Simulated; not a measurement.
# The band structure of BN

Two layers of BN, with a = 2.487 Å in the plane. The bands below were taken from an LDA calculation by the program (a plane-wave cutoff of 420 eV and 9 × 9 × 1 k-points). Dots are the computed points. Zero is the top of the valence band.

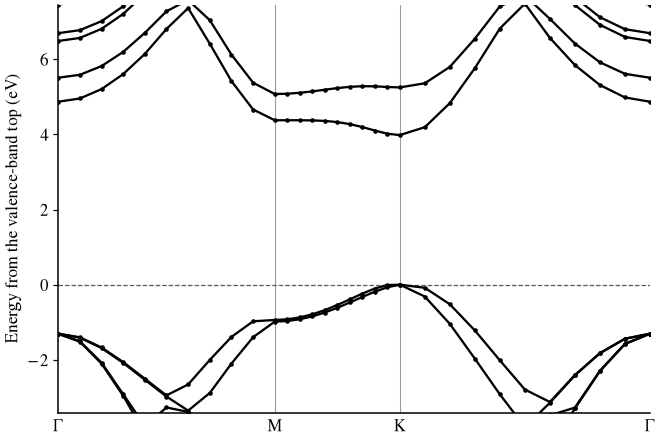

## Exercises

1. Where on the path is the highest filled state?
2. Where does the lowest empty state lie?
3. Is the gap on this path direct, and how large is it?

## Answers

1. At K.
2. At K.
3. Direct, 3.98 eV.

Gaps from LDA tend to fall short of measured ones, often by a third or more.

Measured cost: 1.5 s on 4 threads of Arm Neoverse V1, shared host (SCF and bands, LDA, BN, 4 atoms, k-mesh 9×9×1, cutoff 420 eV).
